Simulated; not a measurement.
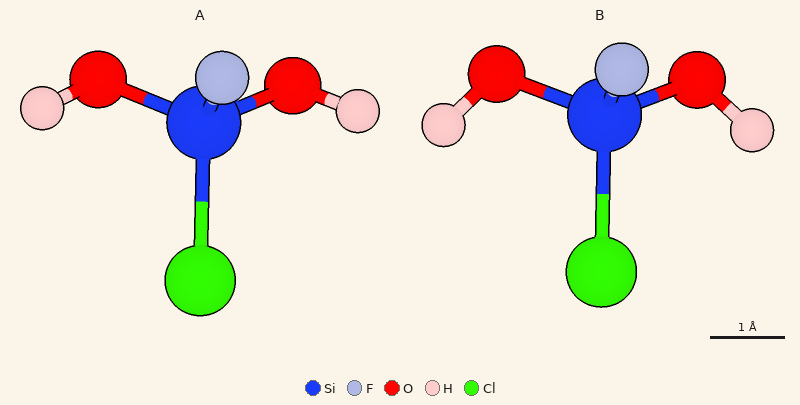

Two geometries of SiH2O2ClF, drawn at one scale. One is the start of a relaxation, the other its converged end. The picture is a ball-and-stick view, seen face on.

Level of theory: RKS PBE/STO-3G. Settings: no spin polarisation; force threshold 0.02 eV/Å; at most 40 steps.

### Which one is relaxed?

Structure A is the relaxed one. The run prepares the start of a later molecular dynamics calculation, from a guessed geometry. The largest move after the best rigid fit is that of an H atom, 0.34 Å. By element the largest moves are H 0.34 Å, O 0.21 Å, Si 0.14 Å, Cl 0.13 Å, F 0.12 Å. Some distances before and after: F–Si 1.590 → 1.643 Å, Cl–Si 2.128 → 2.156 Å, O–Si 1.679 → 1.705 Å, H–O 1.010 → 1.032 Å. Among the angles between lasting bonds that change: O–Si–O 109.5° → 102.6°, Si–O–H 109.5° → 104.2°, Si–O–H 109.5° → 104.3°. Among other motions, groups turn about O–Si by about 30°, O–Si by about 30°. The energy falls by 17.7 kJ/mol in 7 geometry steps. The largest force component goes from 1.8 to 0.019 eV/Å. The run took 19 s on 1 thread of Intel(R) Xeon(R) Platinum 8259CL CPU @ 2.50GHz (Skylake/Cascade Lake), with other jobs on the host, peak memory 0.16 GiB.

Limits of the set-up: STO-3G is a minimal basis, so the numbers are rough.
